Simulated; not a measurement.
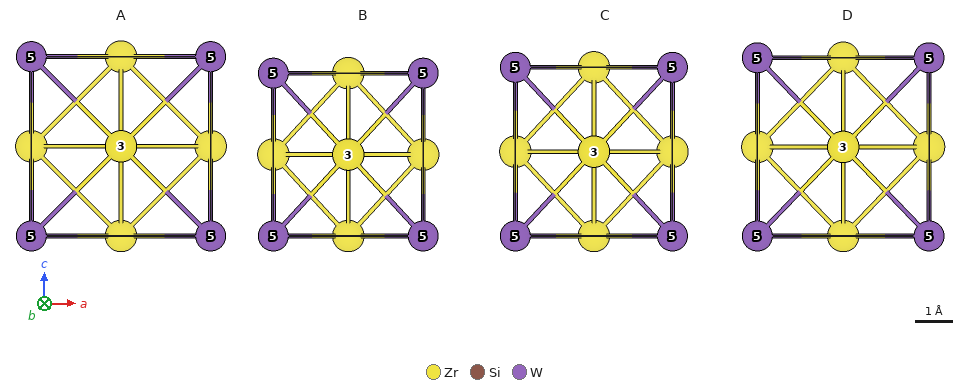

4 geometries from one relaxation of solid Zr3SiW (a generated structure, set up in Pmmm) (coarse preliminary run), in shuffled order. The picture is a ball-and-stick view of the cell of the calculation, seen along the b axis.

These are results of an electronic-structure code, DFT PBE, scalar-relativistic, plane waves, PAW, not measurements. Settings: plane-wave cutoff 420 eV; k-point mesh 4 × 4 × 4; occupations gaussian; smearing width 0.1 eV; no spin polarisation; cell and atoms relaxed; force threshold 0.04 eV/Å; at most 70 steps.

Order the frames from highest to lowest energy.

B, C, D, A. They are steps 0, 1, 3, 8, at +1758 meV per atom, +841 meV per atom, +61.5 meV per atom relative to the last. The atoms keep their places relative to the cell (all moves are under 0.005 Å). The volume changes by +52.9 %, with a 4.059 → 4.857 Å (+19.7 %), b 4.190 → 4.859 Å (+16.0 %), c 4.411 → 4.860 Å (+10.2 %). Some distances before and after: W–Zr 2.917 → 3.435 Å, Zr–Zr 2.917 → 3.435 Å, Zr–Zr 2.997 → 3.435 Å, W–Zr 2.997 → 3.435 Å. The space group (tolerance 0.01 Å) goes from Pmmm (No. 47) to Pm-3m (No. 221). The energy falls by 1758 meV per atom in 6 accepted moves (8 points after the start). All forces vanish by symmetry, so only the cell relaxes. Pressure: 95.71 GPa at the start and 0.05 GPa at the end. At 2 points the geometry stayed and the basis and grid were re-selected for the new cell (energy shift of 12.7 meV per atom at most each time).

Limits of the set-up: the k-point mesh is coarse for a cell with partly filled bands.

The PBE cell relaxation behind this (5 atoms in its input) needed 24 s of wall time on one thread of Intel Xeon 6975P-C (Granite Rapids), with a peak memory of 0.47 GiB. The command was `dft run input.yaml --threads 1 --pin off --max-ram 2560MiB --backend cpu --events-out ev --progress --plain --runs-dir out`. The host was shared, so the time is rough. The program was a development build.
